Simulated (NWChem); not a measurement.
**One shape, several levels: CH2InNO (InH2(NCO))**

Wanted: a comparison of 4 runs (HF/STO-3G, HF/3-21G, B3LYP/def2-SVPD, CCSD(T)/def2-SVP) of CH2InNO (InH2(NCO)). 

Program for the calculation: NWChem 7.3.0.

### 1 The structure to begin with

CH2InNO has 6 atoms, charge 0, and is taken as a singlet. SMILES: `[H][In]([H])[N]=C=O`. The shape comes from GFN2-xTB, which is rough for such elements, and wasn't checked as a minimum.

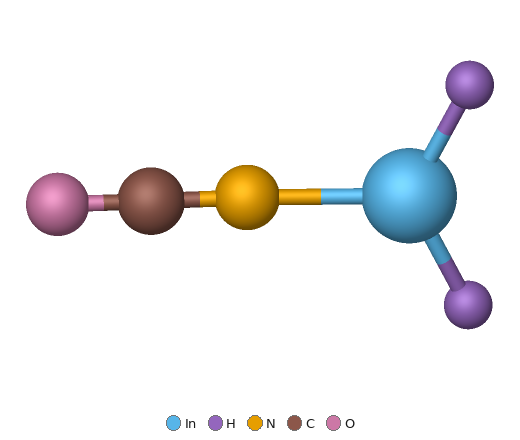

Viewed from a chosen angle; indium blue, hydrogen purple, nitrogen amber, carbon brown, oxygen pink.

### 2 Energy and gradient at HF/STO-3G (run 1)

mymol.nw reads:

```
START mymol
TITLE "CH2InNO hf"
memory total 2200 mb

GEOMETRY noautosym nocenter noautoz
In       0.670610       1.168650       0.003980
H        2.361330       1.040140       0.052710
H       -0.277340       2.573610      -0.027680
N       -0.339830      -0.565400      -0.024730
C       -0.922480      -1.604100      -0.008640
O       -1.492300      -2.612900       0.004370
END

BASIS "ao basis" spherical bse
* library STO-3G
END

SCF
thresh 1e-08
maxiter 80
END

TASK scf gradient
```

Launch:

```
nwchem mymol.nw > mymol.out
```

The log of the run:

```text
[...]
  functions       =    44
[...]
  wavefunction    = RHF
[...]
         Total SCF energy =  -5849.027164135827
      One-electron energy =  -8647.997875495170
      Two-electron energy =   2522.869884538387
 Nuclear repulsion energy =    276.100826820956
        Time for solution =      3.2s
[...]
                         RHF ENERGY GRADIENTS
    atom               coordinates                        gradient
                 x          y          z           x          y          z
   1 In      1.267269   2.208428   0.007521    0.010871   0.018857   0.000482
   2 H       4.462267   1.965580   0.099607    0.029829  -0.001170   0.000836
   3 H      -0.524097   4.863418  -0.052308   -0.015702   0.025087  -0.000550
   4 N      -0.642186  -1.068451  -0.046733   -0.029302  -0.050359  -0.000712
   5 C      -1.743234  -3.031309  -0.016327   -0.045504  -0.080700   0.001075
   6 O      -2.820038  -4.937665   0.008258    0.049809   0.088285  -0.001130
[...]
```

It took 5.7 s on 1 thread of Intel Xeon 6975P-C (Granite Rapids), shared host; peak memory 0.096 GiB.

### 3 Energy and forces at HF/3-21G (run 2)

m1.nw reads:

```
start m1
title "InH2(NCO)"
memory 2200 mb

geometry units bohr noautosym nocenter noautoz
In     1.26726924     2.20842844     0.00752111
H      4.46226699     1.96557973     0.09960746
H     -0.52409664     4.86341805    -0.05230762
N     -0.64218563    -1.06845115    -0.04673293
C     -1.74323456    -3.03130968    -0.01632723
O     -2.82003830    -4.93766539     0.00825810
end

basis spherical bse
* library 3-21G
end

scf
thresh 1e-08
maxiter 80
noprint "final vectors analysis"
end

task scf gradient
```

Launch:

```
nwchem m1.nw > m1.out
```

The log of the run:

```text
[...]
  functions       =    62
[...]
  wavefunction    = RHF
[...]
         Total SCF energy =  -5882.154476502747
      One-electron energy =  -8670.991557390615
      Two-electron energy =   2512.736274172575
 Nuclear repulsion energy =    276.100806715293
        Time for solution =      3.9s
[...]
                         RHF ENERGY GRADIENTS
    atom               coordinates                        gradient
                 x          y          z           x          y          z
   1 In      1.267269   2.208428   0.007521    0.007372   0.012813   0.000583
   2 H       4.462267   1.965580   0.099607   -0.017769   0.001651  -0.000554
   3 H      -0.524097   4.863418  -0.052308    0.010356  -0.014954   0.000305
   4 N      -0.642186  -1.068451  -0.046733    0.010525   0.019979  -0.001229
   5 C      -1.743235  -3.031310  -0.016327   -0.028617  -0.051898   0.001391
   6 O      -2.820038  -4.937665   0.008258    0.018133   0.032408  -0.000496
[...]
```

Run time: 6.6 s. Hardware: 1 thread of Intel Xeon 6975P-C (Granite Rapids), shared host; peak memory 0.094 GiB.

Run 3 isn't shown in full; the table further down has it.

### 4 A single-point energy at CCSD(T)/def2-SVP (core potential) (run 4)

sp.nw reads:

```
start sp
title "CH2InNO energy"
memory total 2200 mb
geometry units angstrom noautosym nocenter noautoz
In     0.670610     1.168650     0.003980
H      2.361330     1.040140     0.052710
H     -0.277340     2.573610    -0.027680
N     -0.339830    -0.565400    -0.024730
C     -0.922480    -1.604100    -0.008640
O     -1.492300    -2.612900     0.004370
end
basis spherical bse
* library def2-SVP
end
ecp bse
In library def2-SVP
end
scf
thresh 1e-08
maxiter 80
print low
end
ccsd
freeze core 7
maxiter 60
end
task ccsd(t) energy
```

Launch:

```
nwchem sp.nw > sp.out
```

The log of the run:

```text
[...]
  functions       =    78
[...]
  wavefunction    = RHF
[...]
         Total SCF energy =   -357.430064872609
      One-electron energy =   -866.197399369755
      Two-electron energy =    356.826244559549
 Nuclear repulsion energy =    151.941089937597
        Time for solution =      7.4s
[...]
 Total MP2 energy:           -357.973520045493558
[...]
             energy      energy      error      ampl     ampl      Block
                                                time     time      time
[...]
 Total CCSD energy:           -357.989153269361850
[...]
 Total CCSD+T(CCSD) energy:           -358.012606330327117
[...]
 Total CCSD(T) energy:                -358.010517501921527
[...]
```

Wall time 73 s (1 thread of Intel Xeon 6975P-C (Granite Rapids), shared host); peak memory 0.23 GiB.

### 5 Overview of the runs

```csv
run,level,iteration cap,module,energy (Eh),dipole moment (D),largest force (eV/Å),wall time
1,HF/STO-3G,80,scf,-5849.027164,3.66,5.213,5.7 s
2,HF/3-21G,80,scf,-5882.154477,3.73,3.048,6.6 s
3,B3LYP/def2-SVPD (core potential),100,dft,-359.366535,3.72,2.172,30 s
4,CCSD(T)/def2-SVP (core potential),80,ccsd(t),-358.010518,–,–,73 s
```

### 6 Summary of results

```
                                          quantity          value
                               run 4: total energy  -358.01052 Eh
run 4: correlation energy (7 core orbitals frozen)     -580.5 mEh
                             run 4: (T) correction     -21.36 mEh
```

**Reading.** Over runs 1, 2, 3 the dipole moment (its size) runs from 3.66 D (HF/STO-3G) to 3.73 D (HF/3-21G). Some runs of one species differ in core potentials or relativity; totals across that change don't compare. In run 1 the basis is minimal, so the values are rough. In runs 1, 2 relativity is left out where basis or elements ask for it. All runs together took 1.9 min, the longest 73 s.
